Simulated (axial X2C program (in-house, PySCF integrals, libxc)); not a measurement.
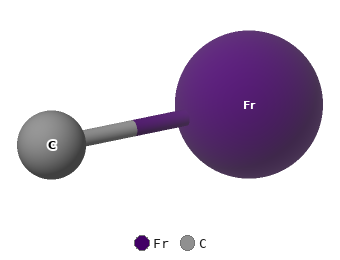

**Figure 1.** The molecule at the reference distance of 2.771 Å.

## Run report: FrC, relativistic diatomic calculation

- system: FrC, single determinant with Ω = 3/2.
- method: PBE0, two-component X2C with atomic mean-field Coulomb and Gaunt terms, Fr dyall-cv3z, C dyall-v3z (cores contracted) (axial X2C program (in-house, PySCF integrals, libxc))

The input:
```
{"zs": [87, 6], "q": 0, "bas": ["dyall-cv3z", "dyall-v3z"], "levels": ["PBE0", "HF", "B3LYP"], "cc": true, "r0": 2.85, "thr": -2.0, "nmax": 90, "npts": 10, "nst": 2, "ntry": 6}
```

The line is the task of a batch: nuclear charges, charge, bases, the levels to run, a first guess of the distance and further settings. This report covers PBE0 with spin-orbit coupling. The log is that of the reference distance 2.771 Å, started from orbitals converged before.

Hardware: 1 thread of Arm Neoverse V1, 24 GiB of memory available, shared host.

The run was one of a batch that the task file lists, launched with:
```bash
python <driver script> task.json out
```

Log:
```
two-component X2C + atomic mean field  PBE0
basis functions 223  fitting functions 1182  grid points 5083
iter        total energy     max residual
   1     -24318.513131593     2.68e-05
   2     -24318.513131593     2.17e-06
converged
one-electron -33295.10697681  Coulomb 9346.12679366  exact exchange -109.36629868  xc functional -334.87826539  nuclear repulsion 99.68621584  atomic mean-field constant -24.97460022
```

The points of the curve:

| R (Å) | E (hartree) | dipole (D; origin at the first atom, positive when the second is positive) | highest filled (eV) | lowest empty (eV) |
| --- | --- | --- | --- | --- |
| 2.411 | −24318.499957 | −6.56 | −4.15 | −1.03 |
| 2.522 | −24318.507577 | −7.19 | −4.19 | −1.08 |
| 2.605 | −24318.510905 | −7.65 | −4.20 | −1.12 |
| 2.688 | −24318.512646 | −8.10 | −4.19 | −1.17 |
| 2.771 | −24318.513132 | −8.55 | −4.16 | −1.21 |
| 2.868 | −24318.512487 | −9.04 | −4.10 | −1.27 |
| 2.965 | −24318.510876 | −9.52 | −3.99 | −1.33 |
| 3.090 | −24318.507832 | −10.10 | −3.87 | −1.41 |
| 3.242 | −24318.503210 | −10.75 | −3.75 | −1.50 |
| 3.464 | −24318.495752 | −11.54 | −3.62 | −1.63 |

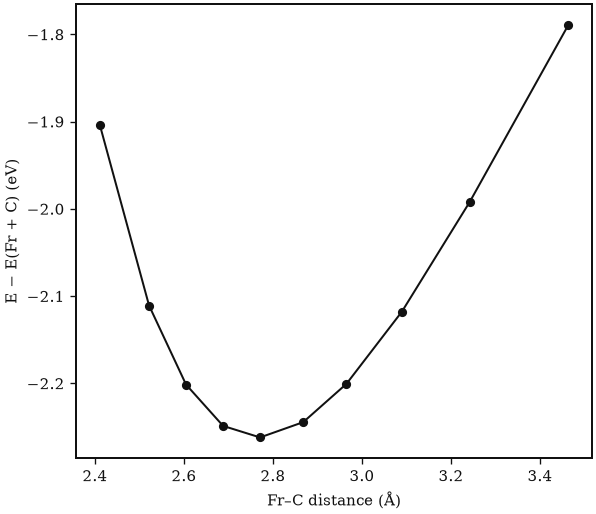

**Figure 2.** Energy at 10 bond lengths, for one set of occupations held fixed; the line joins the points. A polynomial of degree 6 through 9 points gives rₑ = 2.767 Å, ωₑ = 303.4 cm⁻¹, ωₑxₑ = 1.6 cm⁻¹ and Bₑ = 0.1933 cm⁻¹. The minimum lies 2.26 eV below Fr + C, each computed as one determinant at the same level.

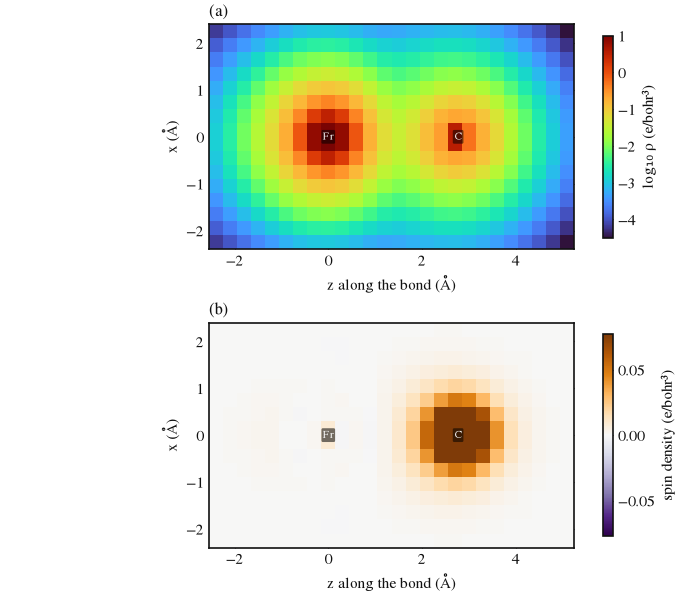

**Figure 3.** (a) electron density on a logarithmic scale; (b) spin density, in a plane that holds the axis, at 2.77 Å, on points 0.3 Å apart (one half computed, the other mirrored); the structure near the nuclei is finer than these points.

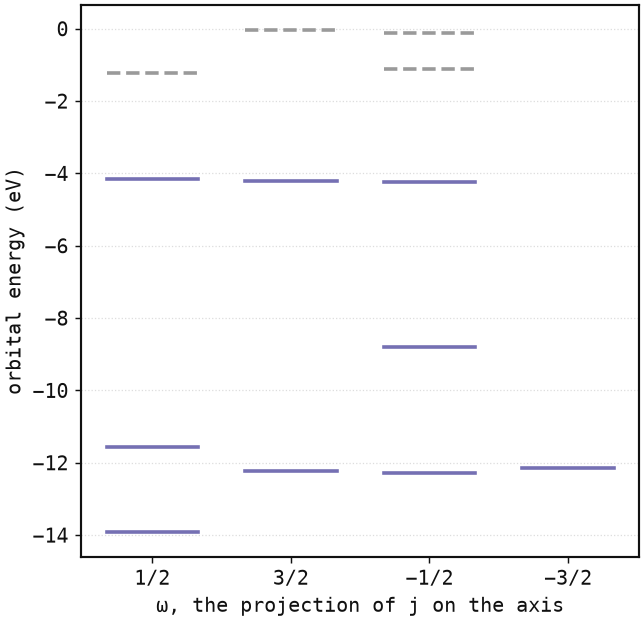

**Figure 4.** Orbital energies near the frontier at 2.77 Å, filled (solid) and empty (dashed). The highest filled spinor (1/2; 82 % C p, 7 % Fr d) lies at −4.16 eV, the lowest empty one (1/2; 80 % Fr s, 13 % Fr p) at −1.21 eV.

Key numbers:

```
                 quantity                 value
                  outcome             converged
           bond length rₑ               2.767 Å
                       ωₑ            303.4 cm⁻¹
    energy at the minimum  −24318.51313 hartree
depth below the fragments               2.26 eV
                wall time                  12 s
              peak memory              0.91 GiB
```
